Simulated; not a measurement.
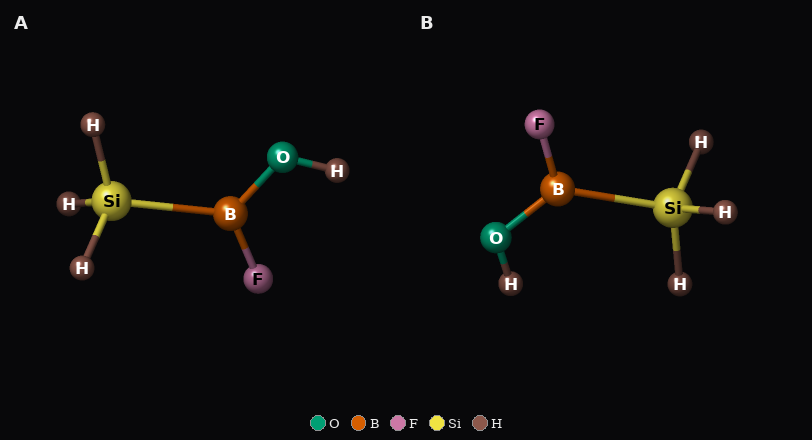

2 stationary structures of one formula. Geometries: PBE0-D4/def2-TZVP. Electronic energies: RHF-CCSD(T) (frozen core)/def2-TZVPP, without zero-point energy. No frequency run is at hand to confirm each as a minimum.

### Rank them by energy, lowest first.

A is lowest (Cs); B lies 0.027 eV above it.

Give E(B) − E(A) in eV at these levels too: PBE-D4/def2-TZVPP; B3LYP-D4/def2-TZVPP; ωB97M-V/def2-TZVPP; PBE0-D4/def2-TZVPP; PBE0-D4/def2-TZVP; r2SCAN-D4/def2-TZVPP; RHF-CCSD(T) (frozen core)/def2-TZVPP.

| level | E(B) − E(A) (eV) |
| --- | --- |
| PBE-D4/def2-TZVPP | +0.014 |
| B3LYP-D4/def2-TZVPP | +0.029 |
| ωB97M-V/def2-TZVPP | +0.025 |
| PBE0-D4/def2-TZVPP | +0.018 |
| PBE0-D4/def2-TZVP | +0.020 |
| r2SCAN-D4/def2-TZVPP | +0.011 |
| RHF-CCSD(T) (frozen core)/def2-TZVPP | +0.027 |

Timing: 14 timed runs behind this (inputs of 8 atoms) needed 1.8 to 68 s of wall time each (median 4 s), on 2 threads of Arm Neoverse V2. The hosts were shared, and the program was a development build.
